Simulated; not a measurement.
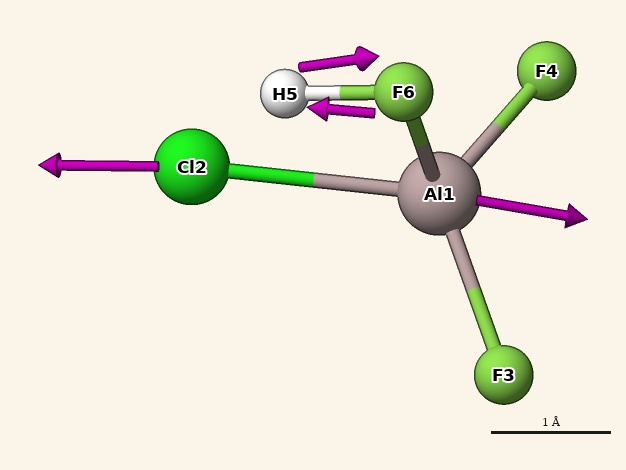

Arrows show the forces on the atoms, 0.7 Å of arrow for 1 eV/Å; forces under a tenth of the largest aren't drawn. Level of theory: PBE0-D4/def2-SVP.

> Which bond do the forces act along most?

Al1–Cl2, now 2.098 Å: the forces push its atoms apart, so a first step downhill lengthens it.

List the force components in the frame of the picture (x right, y up, z towards the viewer), in eV/Å.

| atom | Fx | Fy | Fz |
| --- | --- | --- | --- |
| Al1 | 1.34 | −0.23 | −0.09 |
| Cl2 | −1.45 | 0.02 | −0.38 |
| F3 | −0.01 | 0.01 | 0.00 |
| F4 | −0.01 | −0.01 | 0.01 |
| H5 | 0.95 | 0.14 | 0.55 |
| F6 | −0.82 | 0.07 | −0.09 |

The PBE0-D4/def2-SVP run behind this (6 atoms in its input) took 63 s of wall time on 4 threads of AMD EPYC. The host was shared, so the time is rough. The program was a development build.
